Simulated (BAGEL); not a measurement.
# C3H4BO+ (SMILES BOc1c[cH+]1) at RI-MP2/6-31G(d) (density fitting with qzvpp-jkfit, spherical functions)

What is the energy change on altering one bond length of C3H4BO+ at RI-MP2/6-31G* (density fitting with qzvpp-jkfit, spherical functions)? 

Program for the calculation: BAGEL 1.2.2.

1 further run of the same task is left out (set aside as unsound or not needed).

**1. The structure to begin with**

C3H4BO+ has 9 atoms, charge +1, and is taken as a singlet. As SMILES, `BOc1c[cH+]1`. The shape is that of a GFN2-xTB optimisation. This is one conformer, not always the lowest.

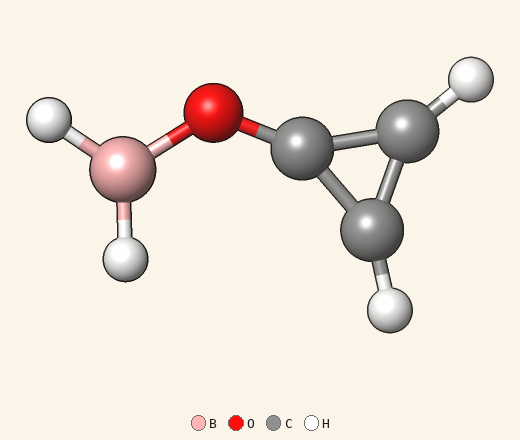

The structure, seen from a chosen angle (boron pink, oxygen red, carbon grey, hydrogen white).

**2. A single-point energy at RI-MP2/6-31G(d) (density fitting with qzvpp-jkfit, spherical functions)**

The input, calc.json:

```json
{ "bagel": [

{
  "title": "molecule",
  "basis": "6-31gs.json",
  "df_basis": "qzvpp-jkfit",
  "angstrom": true,
  "geometry": [
    { "atom": "B", "xyz": [      -0.242950,       0.881770,       1.737170 ] },
    { "atom": "O", "xyz": [      -0.107640,       1.044060,       0.353130 ] },
    { "atom": "C", "xyz": [       0.042650,       0.127440,      -0.489370 ] },
    { "atom": "C", "xyz": [       0.179230,      -1.220260,      -0.849210 ] },
    { "atom": "C", "xyz": [       0.203160,      -0.256700,      -1.820990 ] },
    { "atom": "H", "xyz": [      -0.366030,       1.878000,       2.324820 ] },
    { "atom": "H", "xyz": [      -0.227610,      -0.187800,       2.207470 ] },
    { "atom": "H", "xyz": [       0.232570,      -2.261910,      -0.603970 ] },
    { "atom": "H", "xyz": [       0.286620,      -0.004600,      -2.859040 ] }
  ]
},

{
  "title": "hf",
  "charge": 1
},

{
  "title": "mp2",
  "charge": 1,
  "ncore": 5
}

]}
```

The basis set 6-31G* is read from a file made from the Basis Set Exchange's data (not shown).

Launch:

```console
$ BAGEL_NUM_THREADS=1 BAGEL calc.json > calc.out
```

The log of the run:

```text
* using 1 threads per process

  ===============================================================
  ===============================================================

  *** Geometry ***

  { "atom" : "B", "xyz" : [     -0.459109,      1.666304,      3.282776 ] },
  { "atom" : "O", "xyz" : [     -0.203410,      1.972987,      0.667319 ] },
  { "atom" : "C", "xyz" : [      0.080597,      0.240827,     -0.924775 ] },
  { "atom" : "C", "xyz" : [      0.338696,     -2.305957,     -1.604774 ] },
  { "atom" : "C", "xyz" : [      0.383917,     -0.485093,     -3.441172 ] },
  { "atom" : "H", "xyz" : [     -0.691696,      3.548906,      4.393273 ] },
  { "atom" : "H", "xyz" : [     -0.430121,     -0.354891,      4.171514 ] },
  { "atom" : "H", "xyz" : [      0.439494,     -4.274390,     -1.141338 ] },
  { "atom" : "H", "xyz" : [      0.541633,     -0.008693,     -5.402803 ] },

  Number of auxiliary basis functions:      449

  Since a DF basis is specified, we compute 2- and 3-index integrals:
    o Being stored without compression. Storage requirement is 0.022 GB

  Number of basis functions:       78
  Number of electrons      :       35

    * METHOD: MOLECULE                             0.32

  *** RHF ***

  === Nuclear Repulsion ===
   141.5049730475

      * DIIS with orbital gradients will be used.

  === RHF iteration (6-31gs.json) ===
      0       -215.04017792          0.01649598           0.06
      1       -215.14014758          0.00912130           0.06
      2       -215.16769849          0.00215486           0.06
      3       -215.16998305          0.00031821           0.06
      4       -215.17003116          0.00012211           0.06
      5       -215.17003795          0.00002206           0.06
      6       -215.17003831          0.00000569           0.06
      7       -215.17003834          0.00000190           0.06
      8       -215.17003834          0.00000071           0.06
      9       -215.17003834          0.00000030           0.06
     10       -215.17003834          0.00000012           0.06
     11       -215.17003834          0.00000006           0.06
     12       -215.17003834          0.00000002           0.06
     13       -215.17003834          0.00000001           0.06
    * SCF iteration converged.

    * Permanent dipole moment:
           (   -0.159505,     1.058857,     0.833030) a.u.

    * METHOD: HF                                   1.04

  *** RHF ***

  === Nuclear Repulsion ===
   141.5049730475

      * DIIS with orbital gradients will be used.

  === RHF iteration (6-31gs.json) ===
      0       -215.17003834          0.00000000           0.06
    * SCF iteration converged.

    * Permanent dipole moment:
           (   -0.159505,     1.058858,     0.833030) a.u.

  === DF-MP2 calculation ===

    * freezing 5 orbitals
    * 3-index integral transformation done
    * assembly done

      MP2 correlation energy:   -0.5833474921      0.05

      MP2 total energy:       -215.7533858299

    * METHOD: MP2                                  0.19

  ===============================================================
```

Run time: 1.7 s. Hardware: 1 thread of Arm Neoverse N1, shared host; peak memory 0.1 GiB.

**3. The distorted shape at the same level**

The input, calc.json:

```json
{ "bagel": [

{
  "title": "molecule",
  "basis": "6-31gs.json",
  "df_basis": "qzvpp-jkfit",
  "angstrom": "true",
  "geometry": [
    { "atom": "B", "xyz": [      -0.283543,       0.833083,       2.152383 ] },
    { "atom": "O", "xyz": [      -0.107640,       1.044060,       0.353130 ] },
    { "atom": "C", "xyz": [       0.042650,       0.127440,      -0.489370 ] },
    { "atom": "C", "xyz": [       0.179230,      -1.220260,      -0.849210 ] },
    { "atom": "C", "xyz": [       0.203160,      -0.256700,      -1.820990 ] },
    { "atom": "H", "xyz": [      -0.406623,       1.829313,       2.740033 ] },
    { "atom": "H", "xyz": [      -0.268203,      -0.236487,       2.622683 ] },
    { "atom": "H", "xyz": [       0.232570,      -2.261910,      -0.603970 ] },
    { "atom": "H", "xyz": [       0.286620,      -0.004600,      -2.859040 ] }
  ]
},

{
  "title": "hf",
  "charge": 1
},

{
  "title": "mp2",
  "charge": 1,
  "ncore": 5
}

]}
```

The basis set 6-31G* is read from a file made from the Basis Set Exchange's data (not shown).

Launch:

```console
$ BAGEL_NUM_THREADS=1 BAGEL calc.json > calc.out
```

The log of the run:

```text
* using 1 threads per process

  ===============================================================
  ===============================================================

  *** Geometry ***

  { "atom" : "B", "xyz" : [     -0.535819,      1.574299,      4.067414 ] },
  { "atom" : "O", "xyz" : [     -0.203410,      1.972987,      0.667319 ] },
  { "atom" : "C", "xyz" : [      0.080597,      0.240827,     -0.924775 ] },
  { "atom" : "C", "xyz" : [      0.338696,     -2.305957,     -1.604774 ] },
  { "atom" : "C", "xyz" : [      0.383917,     -0.485093,     -3.441172 ] },
  { "atom" : "H", "xyz" : [     -0.768406,      3.456901,      5.177912 ] },
  { "atom" : "H", "xyz" : [     -0.506830,     -0.446896,      4.956153 ] },
  { "atom" : "H", "xyz" : [      0.439494,     -4.274390,     -1.141338 ] },
  { "atom" : "H", "xyz" : [      0.541633,     -0.008693,     -5.402803 ] },

  Number of auxiliary basis functions:      449

  Since a DF basis is specified, we compute 2- and 3-index integrals:
    o Being stored without compression. Storage requirement is 0.022 GB

  Number of basis functions:       78
  Number of electrons      :       35

    * METHOD: MOLECULE                             0.32

  *** RHF ***

  === Nuclear Repulsion ===
   135.1021996357

      * DIIS with orbital gradients will be used.

  === RHF iteration (6-31gs.json) ===
      0       -214.97573061          0.01743985           0.06
      1       -215.07589275          0.01135869           0.06
      2       -215.12197810          0.00237849           0.06
      3       -215.12489786          0.00038356           0.06
      4       -215.12497466          0.00012770           0.06
      5       -215.12498328          0.00003170           0.06
      6       -215.12498391          0.00001138           0.06
      7       -215.12498400          0.00000369           0.06
      8       -215.12498401          0.00000204           0.06
      9       -215.12498402          0.00000078           0.06
     10       -215.12498402          0.00000024           0.06
     11       -215.12498402          0.00000012           0.06
     12       -215.12498402          0.00000004           0.06
     13       -215.12498402          0.00000002           0.06
     14       -215.12498402          0.00000001           0.06
    * SCF iteration converged.

    * Permanent dipole moment:
           (   -0.033445,     0.878619,    -0.242117) a.u.

    * METHOD: HF                                   1.10

  *** RHF ***

  === Nuclear Repulsion ===
   135.1021996357

      * DIIS with orbital gradients will be used.

  === RHF iteration (6-31gs.json) ===
      0       -215.12498402          0.00000000           0.06
    * SCF iteration converged.

    * Permanent dipole moment:
           (   -0.033445,     0.878619,    -0.242117) a.u.

  === DF-MP2 calculation ===

    * freezing 5 orbitals
    * 3-index integral transformation done
    * assembly done

      MP2 correlation energy:   -0.5913333099      0.05

      MP2 total energy:       -215.7163173265

    * METHOD: MP2                                  0.19

  ===============================================================
```

Run time: 1.8 s. Hardware: 1 thread of Arm Neoverse N1, shared host; peak memory 0.1 GiB.

**4. Outcome**

At RI-MP2/6-31G* (density fitting with qzvpp-jkfit, spherical functions), 5 core orbitals frozen:

```
                                                         quantity          value
                                        first shape: total energy  -215.75339 Eh
         first shape: correlation energy (5 core orbitals frozen)     -583.3 mEh
                                    distorted shape: total energy  -215.71632 Eh
     distorted shape: correlation energy (5 core orbitals frozen)     -591.3 mEh
energy change with the B1–O2 bond stretched from 1.400 to 1.820 Å       1.009 eV
```

In words: With the B1–O2 bond stretched from 1.400 to 1.820 Å the energy rises by 1.01 eV (97 kJ/mol). The first shape isn't relaxed at this level, so the change isn't measured from a minimum.
